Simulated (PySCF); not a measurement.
# C3H10SSn: geometry relaxation

System: C3H10SSn (Sn(SH)Me3), SMILES [CH3][Sn]([CH3])([CH3])[SH].
Method: PBE0-D3(BJ)/def2-SVP geometry optimisation, gas phase (PySCF 2.14.0).

It belongs to a series of runs on one base structure; here: one ligand: Me to SH.

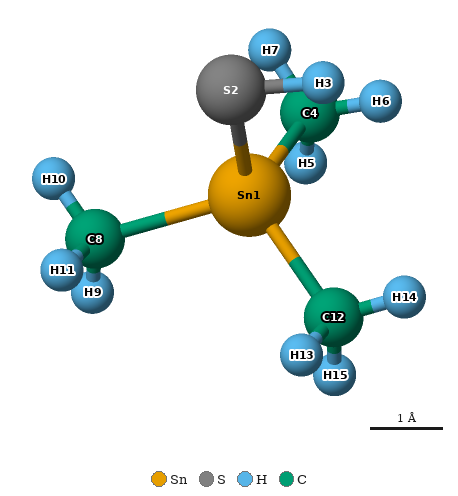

The structure as given in the input (ball-and-stick view, seen at a tilt; atoms are numbered from 1 in the order of the input). Sticks mark near contacts. Bond lengths as drawn: C–H 1.02 to 1.17 Å, C–Sn 2.16 to 2.29 Å, H–S 1.30 Å and S–Sn 2.43 Å.

### Input file
```
{"job": {"xc": "PBE0", "basis": "def2-SVP", "d3": "d3bj", "grid": 1, "maxiter": 30, "shake": 0.03, "kind": "geom"}, "charge": 0, "multiplicity": 1}
Sn     0.026840     0.000680     0.250820
S     -0.076170     0.111870     2.673450
H      0.428320    -1.074520     2.808070
C      2.175080     0.071610    -0.428210
H      2.114280     0.165390    -1.524530
H      2.535920    -0.858660    -0.153490
H      2.642020     0.873660     0.055440
C     -1.037130     1.920330    -0.393420
H     -1.209680     1.933680    -1.397710
H     -0.524360     2.768760    -0.042340
H     -2.087270     1.931610     0.116390
C     -1.072100    -1.750960    -0.382270
H     -2.152480    -1.765540     0.035010
H     -0.573090    -2.625240    -0.095490
H     -1.222930    -1.778800    -1.477730
```

The first line tells a small driver script what to run in PySCF; the rest is the geometry in Å.

Command:
```bash
OMP_NUM_THREADS=1 python <driver script> task.json out
```

### Output
```
step   0  E = -732.33865812  max force = 0.079325
step   1  E = -732.36489989  max force = 0.009461
step   2  E = -732.36653599  max force = 0.007734
step   3  E = -732.36708895  max force = 0.001995
step   4  E = -732.36713985  max force = 0.000703
step   5  E = -732.36715108  max force = 0.000391
optimisation converged
```

### Trajectory as extended XYZ (Å, eV, eV/Å), 6 frames, from step=0 to step=5
```
15
Properties=species:S:1:pos:R:3:forces:R:3 step=0 energy=-19927.94992
Sn    0.0268    0.0007    0.2508   -0.0522   1.4828  -0.8474
S    -0.0762    0.1119    2.6734   -0.6189   1.4880  -0.0868
H     0.4283   -1.0745    2.8081    0.6590  -1.5444   0.2591
C     2.1751    0.0716   -0.4282   -3.4080   0.2958  -1.3318
H     2.1143    0.1654   -1.5245    0.2732   0.1193   0.1703
H     2.5359   -0.8587   -0.1535    1.2808  -2.1884   0.6176
H     2.6420    0.8737    0.0554    0.9633   1.4838   0.7876
C    -1.0371    1.9203   -0.3934   -1.8360  -2.5854   4.0790
H    -1.2097    1.9337   -1.3977   -0.2930   0.0799  -3.4303
H    -0.5244    2.7688   -0.0423    1.0645   1.4035   0.4541
H    -2.0873    1.9316    0.1164    1.6845  -0.1476  -0.6935
C    -1.0721   -1.7510   -0.3823   -2.6547   1.6021  -0.4553
H    -2.1525   -1.7655    0.0350    1.6901   0.1386  -0.2667
H    -0.5731   -2.6252   -0.0955    0.9416  -1.7572   0.6477
H    -1.2229   -1.7788   -1.4777    0.3058   0.1292   0.0965
15
Properties=species:S:1:pos:R:3:forces:R:3 step=1 energy=-19928.66400
Sn   -0.0042    0.0538    0.2281    0.2141  -0.3484   0.2733
S    -0.0884    0.1567    2.6677    0.0478  -0.0978   0.0101
H     0.4407   -1.0785    2.8329   -0.0248   0.0718   0.0091
C     2.0336    0.0886   -0.4267   -0.4215  -0.3040   0.1166
H     2.0135    0.1973   -1.5177    0.2256   0.0771  -0.0756
H     2.4780   -0.8771   -0.1519    0.2784   0.1202  -0.0375
H     2.5334    0.9307    0.0651    0.1893  -0.0360  -0.0781
C    -0.9896    1.8092   -0.3627   -0.4865   0.3173   0.0908
H    -1.1458    1.8178   -1.4500    0.1035   0.1801  -0.0139
H    -0.4274    2.6853   -0.0119   -0.0141   0.0702  -0.2112
H    -1.9718    1.8093    0.1294   -0.0796   0.1143  -0.0389
C    -1.0732   -1.6878   -0.4020   -0.0951  -0.1702  -0.1949
H    -2.0803   -1.6789    0.0321   -0.0383  -0.0081   0.1624
H    -0.5531   -2.6062   -0.0918   -0.0434   0.0183  -0.0244
H    -1.1983   -1.6963   -1.4966    0.1445  -0.0048   0.0121
15
Properties=species:S:1:pos:R:3:forces:R:3 step=2 energy=-19928.70852
Sn   -0.0096    0.0426    0.2380   -0.0836   0.3977  -0.1170
S    -0.0824    0.1308    2.6812    0.0529  -0.1070  -0.0168
H     0.4526   -1.1042    2.8460   -0.0432   0.1137  -0.0265
C     2.0501    0.0574   -0.4225   -0.2306  -0.1641   0.1324
H     2.0669    0.1748   -1.5146    0.0753   0.0522  -0.0405
H     2.5347   -0.8971   -0.1581    0.0023   0.1502  -0.0047
H     2.5751    0.8950    0.0601    0.0189  -0.0705  -0.0632
C    -1.0443    1.8680   -0.3662    0.2239  -0.3125   0.0191
H    -1.1861    1.8932   -1.4611    0.1032   0.0157   0.1620
H    -0.4772    2.7527   -0.0357   -0.0002  -0.0854  -0.0969
H    -2.0290    1.8894    0.1130   -0.1328  -0.0114   0.0639
C    -1.0747   -1.7148   -0.3993    0.1083  -0.1068  -0.0745
H    -2.0749   -1.7101    0.0474   -0.1027  -0.0005   0.0871
H    -0.5498   -2.6343   -0.0897   -0.0419   0.1281  -0.0297
H    -1.1843   -1.7194   -1.4944    0.0503   0.0007   0.0052
15
Properties=species:S:1:pos:R:3:forces:R:3 step=3 energy=-19928.72357
Sn   -0.0166    0.0513    0.2370   -0.0026   0.0699  -0.0268
S    -0.0846    0.1381    2.6773    0.0165  -0.0250   0.0007
H     0.4538   -1.0917    2.8371   -0.0031   0.0217  -0.0042
C     2.0360    0.0582   -0.4215   -0.1026  -0.0787   0.0046
H     2.0688    0.1783   -1.5144    0.0264   0.0241  -0.0022
H     2.5293   -0.8883   -0.1561   -0.0003   0.0343   0.0147
H     2.5694    0.8914    0.0557    0.0149   0.0016  -0.0102
C    -1.0392    1.8505   -0.3575   -0.0308  -0.0733   0.0367
H    -1.1678    1.8765   -1.4505    0.0273   0.0086   0.0424
H    -0.4663    2.7324   -0.0373    0.0017  -0.0071  -0.0253
H    -2.0307    1.8792    0.1186    0.0333   0.0061  -0.0265
C    -1.0776   -1.7087   -0.4028   -0.0222  -0.0114   0.0074
H    -2.0807   -1.7085    0.0486    0.0333  -0.0037  -0.0138
H    -0.5480   -2.6213   -0.0919   -0.0014   0.0317   0.0000
H    -1.1786   -1.7137   -1.4984    0.0096   0.0012   0.0024
15
Properties=species:S:1:pos:R:3:forces:R:3 step=4 energy=-19928.72495
Sn   -0.0211    0.0546    0.2374   -0.0362   0.0050   0.0237
S    -0.0813    0.1378    2.6777    0.0035  -0.0008   0.0025
H     0.4637   -1.0885    2.8334    0.0075  -0.0029  -0.0003
C     2.0239    0.0546   -0.4199    0.0217  -0.0165  -0.0326
H     2.0655    0.1759   -1.5128    0.0056   0.0036   0.0042
H     2.5187   -0.8892   -0.1509   -0.0017  -0.0012   0.0113
H     2.5620    0.8866    0.0547    0.0048   0.0070   0.0012
C    -1.0401    1.8481   -0.3547    0.0072   0.0064  -0.0024
H    -1.1615    1.8747   -1.4472    0.0024  -0.0022  -0.0041
H    -0.4647    2.7295   -0.0391    0.0019   0.0052   0.0028
H    -2.0321    1.8828    0.1159   -0.0164   0.0053   0.0008
C    -1.0756   -1.7062   -0.4043    0.0076   0.0000  -0.0048
H    -2.0778   -1.7114    0.0456   -0.0138  -0.0068  -0.0055
H    -0.5406   -2.6140   -0.0916    0.0073  -0.0003   0.0041
H    -1.1717   -1.7113   -1.5002   -0.0015  -0.0018  -0.0009
15
Properties=species:S:1:pos:R:3:forces:R:3 step=5 energy=-19928.72526
Sn   -0.0249    0.0564    0.2386   -0.0041  -0.0106   0.0125
S    -0.0799    0.1370    2.6791    0.0019  -0.0005   0.0005
H     0.4715   -1.0868    2.8319    0.0072  -0.0025  -0.0005
C     2.0223    0.0528   -0.4199    0.0081   0.0024  -0.0158
H     2.0673    0.1732   -1.5127   -0.0033  -0.0039   0.0022
H     2.5158   -0.8908   -0.1477   -0.0047  -0.0060   0.0074
H     2.5621    0.8846    0.0537   -0.0035   0.0033   0.0034
C    -1.0424    1.8499   -0.3536    0.0012   0.0201  -0.0021
H    -1.1604    1.8761   -1.4465   -0.0023  -0.0034  -0.0083
H    -0.4660    2.7309   -0.0384   -0.0009   0.0023   0.0067
H    -2.0360    1.8872    0.1141   -0.0034   0.0015  -0.0027
C    -1.0759   -1.7066   -0.4050    0.0050   0.0058   0.0003
H    -2.0794   -1.7161    0.0423   -0.0054  -0.0041  -0.0058
H    -0.5376   -2.6119   -0.0909    0.0048  -0.0033   0.0035
H    -1.1692   -1.7122   -1.5011   -0.0006  -0.0013  -0.0014
```

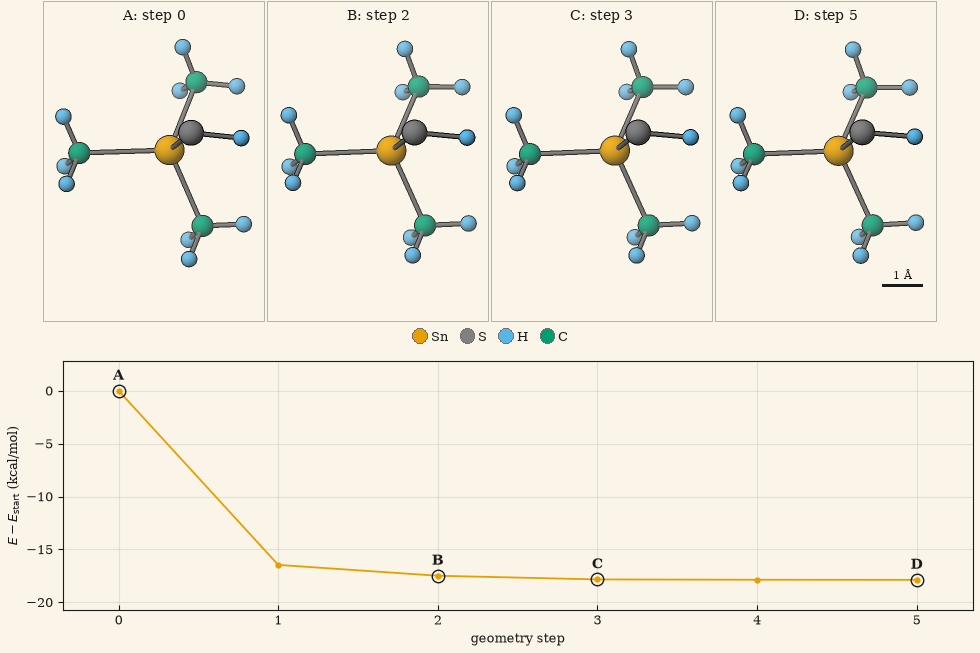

Frames of the relaxation (ball-and-stick view, seen at a tilt) above the curves, on which the letters mark them (steps are counted from 0).

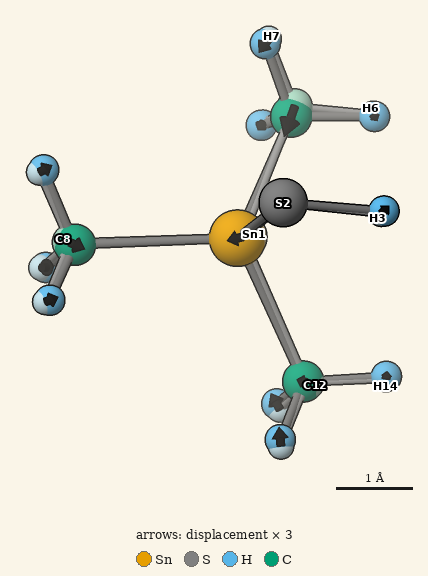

Start (faint) and end (solid) with the displacements as black arrows, magnified 3 times (ball-and-stick view, seen at a tilt). The two geometries are laid on each other by the best rigid fit. After 5 geometry steps the energy has fallen by 17.9 kcal/mol. Largest force component: 4.1 eV/Å at the start, 0.02 eV/Å at the end. The largest move after the best rigid fit is that of C4, 0.15 Å. Largest moves by element: C 0.15 Å, H 0.09 Å, Sn 0.08 Å, S 0.02 Å. Among the contacts that change: Sn1–C8 2.287 → 2.145 Å, Sn1–C4 2.254 → 2.151 Å, C8–H9 1.019 → 1.100 Å, C8–H11 1.167 → 1.099 Å. Among the angles that change: Sn1–C4–H6 102.9° → 110.7°, H13–C12–H15 103.3° → 109.2°, H5–C4–H7 114.8° → 109.0°. (Atoms are counted from 1 in the order of the input.)

### Key numbers

```tsv
quantity	value
outcome	converged
total energy	−732.367151 hartree
dipole moment	2.46 D
point group	C1
hardware	1 CPU thread, shared host
wall time	54 s
peak memory	0.52 GiB
```

Hardware used: one thread of Intel Xeon Platinum 8488C. The machine was shared with other jobs.
